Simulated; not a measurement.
# A low-energy model for CsNbF3 (cubic perovskite) (Pm-3m): bands, U and J

Aim: U, U′ and J for the Nb t2g shell of CsNbF3 (cubic perovskite) (Pm-3m).

Program: an electronic-structure code. Level of theory: non-magnetic PBE, then constrained RPA, plane waves, PAW. Results are calculated unless marked as measured.

The structure was built from a prototype and need not be the compound's stable phase.

### 1. Starting point

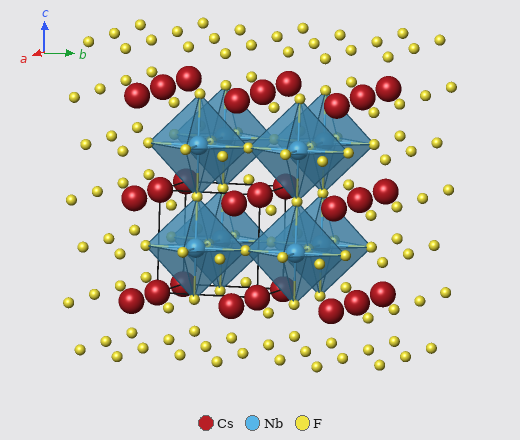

Start, viewed slightly off an axis; caesium red, niobium blue, fluorine yellow. 2×2×2 cells are drawn. Some periodic images of atoms are drawn too.

Structure file:

```cif
data_structure
_symmetry_space_group_name_H-M 'Pm-3m'
_symmetry_Int_Tables_number 221
_cell_length_a 4.4215
_cell_length_b 4.4215
_cell_length_c 4.4215
_cell_angle_alpha 90.000
_cell_angle_beta 90.000
_cell_angle_gamma 90.000
_cell_volume 86.44
loop_
_atom_site_label
_atom_site_type_symbol
_atom_site_symmetry_multiplicity
_atom_site_Wyckoff_symbol
_atom_site_fract_x
_atom_site_fract_y
_atom_site_fract_z
_atom_site_occupancy
Cs1 Cs 1 a 0.00000 0.00000 0.00000 1
Nb1 Nb 1 b 0.50000 0.50000 0.50000 1
F1 F 3 c 0.00000 0.50000 0.50000 1
```

The structure was relaxed with PBE. The structure type comes from a generator and need not be one that this composition takes. The structure was generated from a model, not taken from a measurement. The runs that relaxed it are not among those shown. The program's search for lower electronic states was switched off, so nothing shows that the state found is the lowest. Spin-orbit coupling is left out unless a step names it. The default PAW set here is soft_2. Its files were made with PBE.

### 2. PBE bands and orbital weights

This step: DFT, PBE, plane waves, PAW.

File input.yaml:

```yaml
crystal:
  lattice:
    - [0.0, -4.42154533, 0.0]
    - [0.0, 0.0, 4.42154533]
    - [-4.42154533, 0.0, 0.0]
  atoms:
    - { symbol: Cs, position: [0.0, 0.0, 0.0] }
    - { symbol: Nb, position: [0.5, 0.5, 0.5] }
    - { symbol: F, position: [0.5, 0.5, 0.0] }
    - { symbol: F, position: [0.5, 0.0, 0.5] }
    - { symbol: F, position: [0.0, 0.5, 0.5] }
kpoints:
  mp_grid: { grid: [6, 6, 6] }
  band_path:
    path:
      - [[0.0, 0.0, 0.0], [0.0, 0.5, 0.0], [0.5, 0.5, 0.0], [0.0, 0.0, 0.0], [0.5, 0.5, 0.5], [0.0, 0.5, 0.0]]
      - [[0.5, 0.5, 0.5], [0.5, 0.5, 0.0]]
    npoints: 10
hamiltonian:
  xc: pbe
scf:
  occupations: { method: gaussian, width: 0.08 }
  n_extra_bands: 19
  max_iter: 150
  lower_state_search: "off"
output:
  eigenvalues: true
  forces: true
  stress: true
  fatbands: true
  write_density: true
  write_potential: true
  elf: true
  volumetric_format: npy
```

Started as:

```sh
> dft run input.yaml --threads 4 --pin off --max-ram 9216MiB --backend cpu --events-out ev --progress --plain --runs-dir out
```

Numbers of over 12 decimals in the logs are rounded to 6 here.

The log of the run:

```text
scf.n_extra_bands = 19 over 22 filled bands (N_el = 43.0): the run solves 41 bands
Engine: dft, aarch64-unknown-linux-gnu
Pseudopotentials: kind: paw
Pseudopotential: Cs, paw, valence charge 9, recommended cutoff 420 eV (normal), Cs.paw
Pseudopotential: Nb, paw, valence charge 13, recommended cutoff 420 eV (normal), Nb.paw
Pseudopotential: F, paw, valence charge 7, recommended cutoff 420 eV (normal), F.paw
Functional definition: PBE
  parameter kappa = 0.804
  parameter beta = 0.066725
  exchange = pbe_x(kappa = kappa, mu = beta*pi^2/3)
  correlation = pbe_c(beta = beta)
Crystal: 5 atoms, lattice volume = 86.441 Å³
Basis set: ecut = 420 eV, 1743 PW (Γ), exchange–correlation on 60×60×60 points (8 copies of the dense FFT grid, shifted against one another)
Bands: 41, of which v1, the nominal top of the filled ones, is band 22 counted from 1 (21 counted from 0)
Symmetry: 48 space group operations
Space group: Pm-3m (ITA 221), of the structure as read, at distance tolerance 4.4e-5 Å
k-points: 20 of 216
Non-local potential: Cs, projectors of the file, l = 0: 3, l = 1: 2, l = 2: 2, l = 3: 2
Non-local potential: Nb, projectors of the file, l = 0: 3, l = 1: 2, l = 2: 2, l = 3: 1
Non-local potential: F, projectors of the file, l = 0: 2, l = 1: 2, l = 2: 1
PAW form: soft (Blöchl's): semilocal exchange-correlation on the pseudo side does not see the compensation charge
PAW one-centre angular grid: Cs, 194 points (default); XC on 64 Gauss nodes
PAW one-centre angular grid: Nb, 590 points (default); XC on 64 Gauss nodes
PAW one-centre angular grid: F, 110 points (default); XC on 64 Gauss nodes
Initial density: superposition of atomic densities (neutral atoms: chi_scale 0, normalization atom), corrected by the library's trained network
Initial wavefunctions: pseudopotential atomic-orbital guess
Functional: x = pbe(κ = 0.804, μ = 0.219515), c = pbe(β = 0.066725)
SCF iter   1: F=—  HF=-12650.131468 eV  |F-HF|=—  |Δ(HF+E_count)|=         —  Δρ=3.43e-3  dr2=1.03e-2  ethr=1.77e-3  ⟨swp⟩=5.8  Hψ=4013  notcnv=0  defer=132
preconditioner: auto → LDOS  [metal: Δε(μ)=0.012 eV  Ē_g=14.434 eV  σ=0.080 eV  W_gap=0.08  n_scr=18 (ndim 8)  ℏωp=20.8 eV  f_vac=0.029  D(μ)=10.15/eV (n_scr^D=146)  β→1.0]
SCF iter   2: F=—  HF=-12650.132176 eV  |F-HF|=—  |Δ(HF+E_count)|=   7.08e-4  Δρ=2.11e-3  dr2=4.69e-3  ethr=2.40e-5  ⟨swp⟩=1.1  Hψ=983  notcnv=0  defer=173
SCF iter   3: F=—  HF=-12650.131561 eV  |F-HF|=—  |Δ(HF+E_count)|=   6.15e-4  Δρ=1.19e-3  dr2=2.11e-3  ethr=1.09e-5  ⟨swp⟩=1.0  Hψ=594  notcnv=0  defer=173
SCF iter   4: F=—  HF=-12650.131018 eV  |F-HF|=—  |Δ(HF+E_count)|=   5.43e-4  Δρ=5.75e-4  dr2=2.87e-4  ethr=4.91e-6  ⟨swp⟩=1.9  Hψ=685  notcnv=0  defer=173
SCF iter   5: F=—  HF=-12650.130941 eV  |F-HF|=—  |Δ(HF+E_count)|=   7.69e-5  Δρ=8.24e-5  dr2=4.91e-6  ethr=6.67e-7  ⟨swp⟩=2.4  Hψ=861  notcnv=0  defer=173
SCF iter   6: F=—  HF=-12650.131189 eV  |F-HF|=—  |Δ(HF+E_count)|=   2.47e-4  Δρ=3.65e-5  dr2=3.89e-7  ethr=1.14e-8  ⟨swp⟩=2.0  Hψ=1034  notcnv=0  defer=173
SCF iter   7: F=-12650.131189 eV  HF=-12650.131189 eV  |F-HF|=1.88e-8  |Δ(HF+E_count)|=   3.87e-7  Δρ=5.50e-6  dr2=1.51e-8  ethr=2.33e-10  ⟨swp⟩=14.4  Hψ=5928  notcnv=0
SCF 1 converged in 7 iterations: F = -12650.131189 eV  dr2 = 1.51e-8
  greatest PAW one-centre occupation: 0.998 electrons in one spin orbital (limit 2), on the Nb atom at site 1 (counted from 0), in its partial waves of l = 0
NSCF: frozen V_eff on 62 k-points
SCF converged after 7 iterations
Free energy (F): -12650.131189 eV
Harris-Foulkes:  -12650.131189 eV  (|F-HF|=1.88e-8)
Internal energy: -12650.098911 eV  (E = F + TS)
E sigma→0 (E₀):  -12650.115050 eV
Entropy (-TS):   -0.032278 eV (-6.456 meV/atom)
Fermi energy:    10.910494 eV
--- Per-component energies (eV) ---
  E_band       = -247.779209
  E_kinetic    = 1156.283333
  E_local      = -3168.994321  (includes V_loc(G=0)·N_el)
  E_nonlocal   = 374.521807
  E_hartree    = 1180.595318
  E_xc         = -587.758333
  E_vxc        = -644.320822  (∫ρ·V_xc dr)
  E_paw        = -8742.287057  (= ΣΔE_a)
  E_vpaw       = -326.463418  (= ΣTr[D̂ρ^β])
  E_aug_tail   = 0.006185  (compensation charges beyond the density's cutoff)
  E_ewald      = -2862.465845
  E_smearing   = -0.032278  (= −TS)
  E_closure    = 0.000000  (closes the sum)
  Σ components = -12650.131189   (vs F -12650.131189, Δ=0.00e0)
--- Forces (eV/Å), atoms counted from 1 ---
  atom   1  Cs     0.00000000    -0.00000000     0.00000000
  atom   2  Nb    -0.00000000     0.00000000    -0.00000000
  atom   3  F     -0.00000000    -0.00000000     0.00000000
  atom   4  F     -0.00000000    -0.00000000    -0.00000000
  atom   5  F     -0.00000000     0.00000000     0.00000000
  max |Σ_I F_I| component: 7.89e-29 eV/Å
--- Stress (GPa, compression-positive) ---
        0.027136      -0.000000       0.000000
       -0.000000       0.027136       0.000000
        0.000000       0.000000       0.027136
  P = ⅓ Tr σ = 0.0271 GPa (0.271 kbar)
--- Band table (eV; the first three rows and the last of 20) ---
  k-point 0: bands = [... 18 lower, 3.8719, 3.8719, 10.0676, 10.0676, 10.0676, 11.2782, 11.7219, 11.7219, ... 15 higher]
  k-point 1: bands = [... 18 lower, 3.7976, 3.7976, 10.1029, 10.2956, 10.2956, 11.7056, 11.8104, 12.1502, ... 15 higher]
  k-point 2: bands = [... 18 lower, 3.6221, 3.6221, 10.1763, 10.7746, 10.7746, 11.9691, 12.4702, 12.9931, ... 15 higher]
  k-point 19: bands = [... 18 lower, 3.8660, 3.8660, 11.6801, 11.6801, 11.6801, 13.3227, 13.3227, 13.3227, ... 15 higher]
```

The job ended after 3.5 s (4 threads of Arm Neoverse V1, shared host; peak memory 0.44 GiB).

Numbers from this step:

* pressure: 0.02714 GPa

Electronic bands along the path, in eV, zero at the Fermi level:

```csv
point,band 18,band 19,band 20,band 21,band 22,band 23,band 24,band 25
Γ,-7.04,-7.04,-7.04,-0.84,-0.84,-0.84,0.37,0.81
X,-7.47,-7.46,-7.46,-0.70,0.12,0.12,1.13,1.95
M,-7.13,-7.13,-7.05,-0.02,-0.02,0.66,1.08,3.26
Γ,-7.04,-7.04,-7.04,-0.84,-0.84,-0.84,0.37,0.81
R,-7.04,-7.04,-7.04,0.77,0.77,0.77,2.41,2.41
X,-7.47,-7.46,-7.46,-0.70,0.12,0.12,1.13,1.95
jump to R,-7.04,-7.04,-7.04,0.77,0.77,0.77,2.41,2.41
M,-7.13,-7.13,-7.05,-0.02,-0.02,0.66,1.08,3.26
```

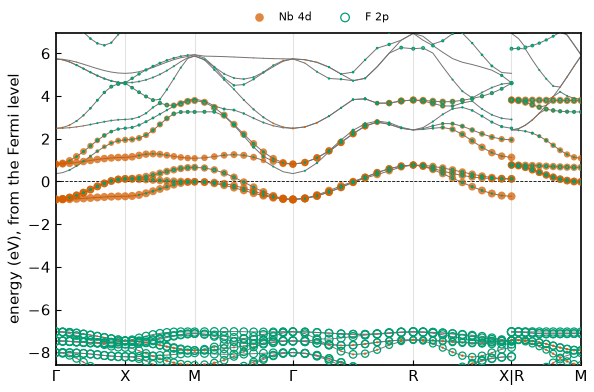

Electronic bands along the path; dots are coloured as in the legend, and their area grows with the weight.

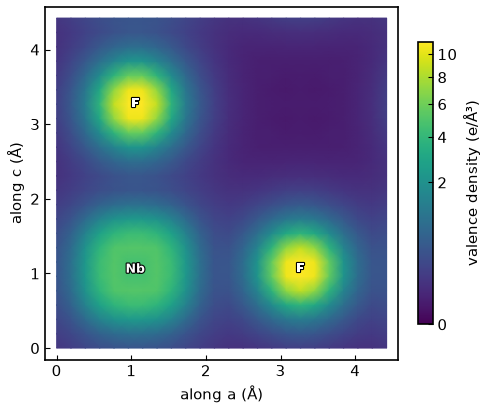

Valence density in the ac plane at fractional y = 0.500, with atoms of Nb and F within 0.2 Å of it. It is the smooth field of the valence electrons, not physical close to the nuclei. The map starts off the cell's origin, so that atoms lie inside it. The colour scale is stretched toward low values.

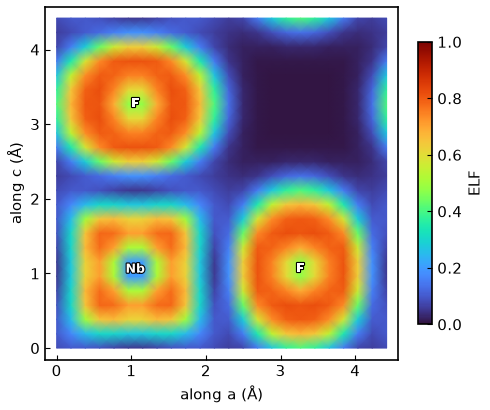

ELF in the ac plane at fractional y = 0.500, with atoms of Nb and F within 0.2 Å of it. It is the smooth field of the valence electrons, not physical close to the nuclei. The map starts off the cell's origin, so that atoms lie inside it.

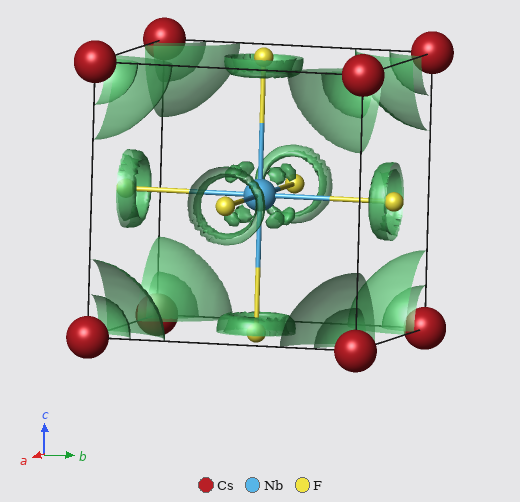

Surface of ELF = 0.81.

### 3. Constrained RPA: Nb t2g, bands v2 to c1, 4×4×4 mesh, medium accuracy

Constrained RPA screens the interaction with every transition except those inside the target bands, which a later many-body model would treat itself.

This step: constrained RPA on PBE, plane waves, PAW.

input.yaml, the sections that differ from step 2:

```yaml
kpoints:
  mp_grid: { grid: [6, 6, 6] }
output:
  crpa:
    kmesh: [4, 4, 4]
    target_bands: [v2, c1]
    projections: [{ species: Nb, l: d, shell: 4, orbitals: [dxz, dyz, dxy] }]
  local_orbitals:
    kmesh: [8, 8, 8]
    orbitals: [{ species: Nb, l: d, shell: 4, orbitals: [dxz, dyz, dxy] }]
    window: { bands: [v2, c1] }
    seedname: lo
# crystal, hamiltonian, scf: as in step 2
```

The log of the run:

```text
[...]
Crystal: 5 atoms, lattice volume = 86.441 Å³
Basis set: ecut = 420 eV, 1743 PW (Γ)
Bands: 41, of which v1, the nominal top of the filled ones, is band 22 counted from 1 (21 counted from 0)
Symmetry: 48 space group operations
[...]
k-points: 20 of 216
[...]
SCF iter   1: F=—  HF=-12650.132243 eV  |F-HF|=—  |Δ(HF+E_count)|=         —  Δρ=3.43e-3  dr2=1.03e-2  ethr=1.77e-3  ⟨swp⟩=5.8  Hψ=4013  notcnv=0  defer=132
[...]
SCF iter   7: F=-12650.131720 eV  HF=-12650.131720 eV  |F-HF|=7.57e-9  |Δ(HF+E_count)|=   1.36e-7  Δρ=3.32e-6  dr2=8.03e-9  ethr=2.33e-10  ⟨swp⟩=8.8  Hψ=3755  notcnv=0
SCF 1 converged in 7 iterations: F = -12650.131720 eV  dr2 = 8.03e-9
[...]
NSCF: frozen V_eff on 38 k-points
[...]
cRPA screening: q 1/64
cRPA screening: q 2/64
cRPA screening: q 8/64 (q-point 3)
cRPA screening: q 11/64 (q-point 6)
cRPA screening: q 23/64 (q-point 7)
cRPA screening: q 35/64 (q-point 11)
cRPA screening: q 38/64 (q-point 22)
cRPA screening: q 46/64 (q-point 23)
cRPA screening: q 58/64 (q-point 27)
cRPA screening: q 64/64 (q-point 43)
SCF converged after 7 iterations
Free energy (F): -12650.131720 eV
[...]
Internal energy: -12650.099441 eV  (E = F + TS)
E sigma→0 (E₀):  -12650.115580 eV
Entropy (-TS):   -0.032279 eV (-6.456 meV/atom)
Fermi energy:    10.910116 eV
[...]
--- Band table (eV; the first three rows and the last of 20) ---
  k-point 0: bands = [... 18 lower, 3.8721, 3.8721, 10.0673, 10.0673, 10.0673, 11.2784, 11.7204, 11.7204, ... 15 higher]
  k-point 1: bands = [... 18 lower, 3.7979, 3.7979, 10.1025, 10.2953, 10.2953, 11.7057, 11.8088, 12.1488, ... 15 higher]
  k-point 2: bands = [... 18 lower, 3.6224, 3.6224, 10.1759, 10.7742, 10.7742, 11.9672, 12.4697, 12.9924, ... 15 higher]
  k-point 19: bands = [... 18 lower, 3.8662, 3.8662, 11.6797, 11.6797, 11.6797, 13.3228, 13.3228, 13.3228, ... 15 higher]
--- cRPA (band scheme, projected local orbitals): target bands 21..23 (1-based), 3 Wannier function(s), 4×4×4 mesh, 46 bands' worth read of 51 solved, ecut_chi 136.0 eV, v(q+G=0) probe_charge, pair densities all_electron ---
  bands read: the sum over 46 bands ends inside a degenerate multiplet in 5 slots, whose members it reads at an even weight; the widest, k=42: bands 46 to 48 (counted from 1) at 1/3 each
  χ-basis size per q: N_G = 304..320
  window electrons = 3.0000, filled by tetrahedron_uncorrected; constrained ε̄⁻¹(q = 0, 0) head = 0.320967; min gauge Gram eig = 0.8124
  Kanamori averages over each shell's own Wannier functions (sites counted from 0, functions from 1):
    Site 1, 4D, 3 of 5 d orbitals (Wannier functions 1, 2, 3; wannier90's mr 2, 3, 5):
      screened: U = 4.5186 eV, U' = 3.8189 eV, J = 0.3391 eV
      screened, to within: U = 1.2e-2 eV, U' = 1.2e-2 eV, J = 9.0e-4 eV
      bare: V = 12.1176 eV, V' = 11.1708 eV, J = 0.4833 eV
  Hermiticity witness max|P − P†| over intra, direct and exchange elements: 1.78e-15 eV (screened), 2.80e-19 eV (bare)
  Reality witness max|Im| over intra, direct and exchange elements: 2.28e-19 eV (screened), 2.59e-19 eV (bare)
```

The job ended after 40 s (4 threads; peak memory 0.62 GiB).

Numbers from this step:

```yaml
u: 4.519 eV
u_prime_inter_orbital: 3.819 eV
j: 0.3391 eV
bare_v: 12.12 eV
bare_j: 0.4833 eV
stated_bound_on_u: 0.01131 eV
u_over_bare_v: 0.3729
electrons_in_the_window: 3.000
head_of_the_constrained_inverse_dielectric_matrix: 0.3210
least_eigenvalue_of_the_projection_s_overlap: 0.8124
target_functions: 3
bands_in_the_sums: 46
r_m_s_miss_of_the_model_bands: 3.27e-4 eV
width_of_the_target_bands: 1.612 eV
weight_of_the_projected_orbitals_in_the_window: 0.8948
```

On the Nb t2g shell, screening brings the on-site interaction from 12.1 eV down to U = 4.52 eV.

Kanamori averages over each shell's functions. Crpa shells, by row:

```csv
site,element,shell,orbitals,U (eV),U' (eV),J (eV),bare V (eV),bare V' (eV),bare J (eV),bound on U (eV)
2,Nb,4D,3,4.519,3.819,0.3391,12.12,11.17,0.4833,0.01131
```

Density-density elements U_iijj, eV. U matrix, by row:

```csv
orbital,Nb2 dxz,Nb2 dyz,Nb2 dxy
Nb2 dxz,4.519,3.819,3.819
Nb2 dyz,3.819,4.519,3.819
Nb2 dxy,3.819,3.819,4.519
```

Exchange elements U_ijji, eV. J matrix, by row:

```csv
orbital,Nb2 dxz,Nb2 dyz,Nb2 dxy
Nb2 dxz,-,0.339,0.339
Nb2 dyz,0.339,-,0.339
Nb2 dxy,0.339,0.339,-
```

Projected local orbitals of the target window. Electronic bands along the path, in eV, zero at the Fermi level; # counts the bands kept:

```csv
point,#1,#2,#3
Γ,-0.84,-0.84,-0.84
X,-0.70,0.12,0.12
M,-0.02,-0.02,0.66
Γ,-0.84,-0.84,-0.84
R,0.77,0.77,0.77
X,-0.70,0.12,0.12
jump to R,0.77,0.77,0.77
M,-0.02,-0.02,0.66
```

The same for Kohn-Sham, solved directly:

```csv
point,#1,#2,#3
Γ,-0.84,-0.84,-0.84
X,-0.70,0.12,0.12
M,-0.02,-0.02,0.66
Γ,-0.84,-0.84,-0.84
R,0.77,0.77,0.77
X,-0.70,0.12,0.12
R,0.77,0.77,0.77
M,-0.02,-0.02,0.66
```

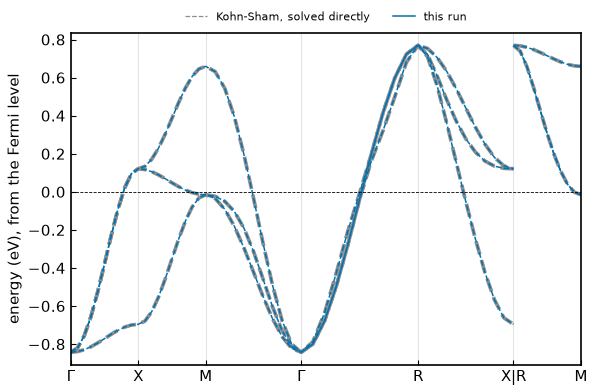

Electronic bands along the path; dashed: Kohn-Sham, solved directly.

Onsite levels, by row:

```csv
orbital,level less Fermi level (eV)
Nb2 dxz,-0.0096
Nb2 dyz,-0.0096
Nb2 dxy,-0.0096
```

Largest distinct elements between sites. Hoppings, by row:

```csv
from,to,cell,distance (Å),t (eV)
Nb2 dxz,Nb2 dxz,0 1 0,4.422,-0.1818
Nb2 dyz,Nb2 dyz,-1 -1 0,6.253,-0.0102
Nb2 dyz,Nb2 dxy,-1 1 -1,7.658,-0.0083
Nb2 dxy,Nb2 dxy,0 0 -2,8.843,0.0057
Nb2 dxy,Nb2 dxy,0 -1 0,4.422,0.0051
Nb2 dyz,Nb2 dyz,0 1 -1,6.253,-0.0043
Nb2 dyz,Nb2 dyz,0 0 2,8.843,-0.0016
Nb2 dxy,Nb2 dxz,-1 -1 2,10.83,-0.0015
Nb2 dxz,Nb2 dxz,0 2 1,9.887,-0.0015
Nb2 dxz,Nb2 dxz,-1 -2 1,10.83,0.0013
Nb2 dxy,Nb2 dxy,0 0 -3,13.27,-7.00e-4
Nb2 dyz,Nb2 dyz,0 -1 2,9.887,7.00e-4
```

[end of part 1 of 2]

[Paths, hosts, dates, memory and timing lines, banners, echoed tables and standing remarks are left out of the program output.]

[Logs are printed without paths, hosts, clocks, repeated set-up lines and the standing remarks that a program may print on its own settings, such as how far it seeks lower states.]

[Runs of the session that timed out or met a known fault of the program may be left out.]

[Hosts, paths, dates, database ids (printed as entryN), source tags and the programs' standing remarks are cut or masked in the printed files.]
